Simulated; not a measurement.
# Random alloy of the diamond Ge-Sn line, x = 0.0938 (64 atoms), relaxed: mesh and functional compared

Which bonds does the relaxation leave, and how do the Kohn-Sham gap, forces and pressure change with k-mesh and functional?

Calculated with an electronic-structure code: Kohn-Sham DFT, PBE, PAW (set soft_2), plane waves; cutoff 420 eV, Γ point, fermi-dirac smearing of 0.025 eV.

In doubt: the hybrid run may have settled on a false gap or state (in some of the runs), so the values of those runs are not to be relied on; a hybrid run on one k-point (in some of the runs), which bears on gaps, levels and energies.

**The cell**

The cell holds 64 atoms: 58 Ge and 6 Sn. Its edges and angles: a = 11.687 Å, b = 11.687 Å, c = 11.687 Å, α = 90.0°, β = 90.0°, γ = 90.0°. It derives from Ge (diamond Ge-Sn) and Sn, repeated 2×2×2. Diamond Ge-Sn: 64 atoms, 6 of 64 Ge sites given to Sn at random, cell and internal coordinates interpolated linearly between the end members (Vegard's rule); not relaxed, displaced by a Gaussian of 0.02 Å. Lattice constants are starting values near those of PBE.

Cell and atoms were relaxed with PBE. The walk converged after 7 steps by the program's count, with a largest force component of 0.0207 eV/Å; it began at an r.m.s. force component of 0.48 eV/Å. The edges went from 11.687, 11.687, 11.687 to 11.867, 11.793, 11.863 Å, and the volume from 24.944 to 25.925 Å³ an atom (+3.9 %).

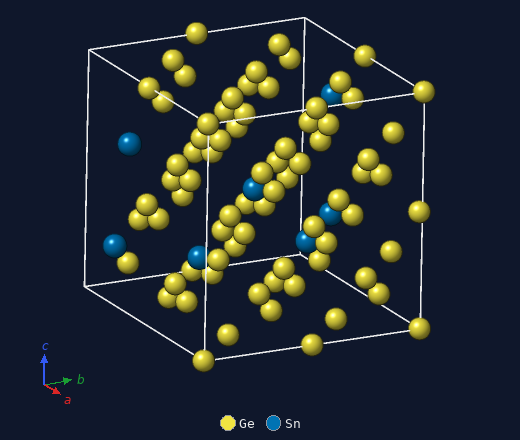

The relaxed cell. Some periodic images of atoms are drawn too.

The input of the reference single point:

```yaml
crystal:
  lattice:
    - [11.86527, 0.00119, -0.19838]
    - [0.00119, 11.79297, 0.00722]
    - [-0.19838, 0.00722, 11.86091]
  atoms:
    - { symbol: Ge, position: [0.99643, 0.99874, 0.00064] }
    - { symbol: Ge, position: [0.11772, 0.13427, 0.11844] }
    - { symbol: Ge, position: [0.99891, 0.24959, 0.24931] }
    - { symbol: Ge, position: [0.12234, 0.37909, 0.37182] }
    [... 58 atom lines left out ...]
    - { symbol: Ge, position: [0.75315, 0.74942, 0.50136] }
    - { symbol: Ge, position: [0.87443, 0.87605, 0.62818] }
kpoints:
  mp_grid: { grid: [1, 1, 1] }
hamiltonian:
  xc: pbe
scf:
  occupations: { method: fermi_dirac, width: 0.025 }
output:
  forces: true
  stress: true
  populations: true
  dos:
    method: { smearing: { sigma: 0.08 } }
    de: 0.05
    projected: { site_lists: { Ge: [Ge], Sn: [Sn] } }
  eigenvalues: true
  write_density: true
  write_potential: true
  volumetric_format: npy
```

**Bonds after relaxation**

Bonds by pair of elements; cutoffs follow the first minimum of g(r), held within bounds set by covalent radii, and pairs that aren't listed don't count as bonded:

| pair A-B | cutoff (Å) | bonds | mean length (Å) | spread (Å) | shortest (Å) | B about A | A about B |
| --- | --- | --- | --- | --- | --- | --- | --- |
| Ge-Ge | 2.98 | 105 | 2.54 | 0.012 | 2.51 | 3.62 | 3.62 |
| Ge-Sn | 3.08 | 22 | 2.68 | 0.007 | 2.67 | 0.379 | 3.67 |
| Sn-Sn | 2.84 | 1 | 2.82 | 0 | 2.82 | 0.333 | 0.333 |

How many atoms have how many bonded neighbours:

| element | mean | 4 |
| --- | --- | --- |
| Ge | 4 | 58 |
| Sn | 4 | 6 |

**Levels of theory**

Single points at the relaxed geometry:

```
functional  k-mesh  Kohn-Sham gap (eV)  pressure (GPa)  r.m.s. force component (eV/Å)  SCF cycles     time
       PBE   1×1×1               0.148            0.00                          0.009           8     50 s
       PBE   2×2×2             0.035 †           -1.80                          0.099           8  8.1 min
    r2SCAN   1×1×1             0.032 †           -2.75                          0.076          10     94 s
    PBEsol   1×1×1               0.205           -2.46                          0.015           9     43 s
```

The gap is that between the highest filled and lowest empty Kohn-Sham level on the run's k-points; † or a dash marks runs with no clear gap, where levels at the Fermi energy are far from full or empty or nearly touch. Cutoffs: 420 eV for PBE and PBEsol; 500 eV for r2SCAN. Times come from shared hosts and are rough.

**Findings**

The Kohn-Sham gap is 0.15 eV with PBE on the 1×1×1 mesh, and the denser mesh shows no clear gap. On the reference's mesh the gap changes with PBEsol by +0.06 eV. Against the reference the pressure changes with r2SCAN by -2.8 GPa and PBEsol by -2.5 GPa; a negative change means a smaller volume than PBE would take. The denser mesh moves the energy by -93.5 meV/atom and the pressure by -1.81 GPa, so the reference mesh, on which the relaxation ran, isn't converged. On it the r.m.s. force component is 0.099 eV/Å against 0.009, so the geometry is at rest on the reference mesh alone.

Limits: 1 converged run is left out of the tables as doubtful: HSE06 on 1×1×1 (the hybrid may have settled on a false gap or state). All single points share the geometry relaxed with PBE. One random arrangement of the atoms on their sites. In some runs the program notes that it cut back its work space to fit the memory limit. Spin–orbit coupling is left out; it splits the top valence bands of compounds with Ge, As, Se, Sb or Te and narrows their gaps.

Measured cost of this study's runs, whether or not they are used above (Sn3Ge29, 64 atoms), all on 4 threads of Arm Neoverse V1, shared host:

| run | level | k-mesh | cutoff | wall time |
| --- | --- | --- | --- | --- |
| SCF | PBE | 1×1×1 | 420 eV | 29 s |
| cell relaxation | PBE | 1×1×1 | 420 eV | 4 min |
| SCF and DOS | PBE | 1×1×1 | 420 eV | 50 s |
| SCF and DOS | PBE | 2×2×2 | 420 eV | 8.1 min |
| SCF and DOS | HSE06 | 1×1×1 | 420 eV | 25 min |
| SCF and DOS | r2SCAN | 1×1×1 | 500 eV | 94 s |
| SCF and DOS | PBEsol | 1×1×1 | 420 eV | 43 s |

[Logs are printed without paths, hosts, clocks, repeated set-up lines and the standing remarks that a program may print on its own settings, such as how far it seeks lower states.]

[Hosts, paths, dates, database ids (printed as entryN), source tags and the programs' standing remarks are cut or masked in the printed files.]
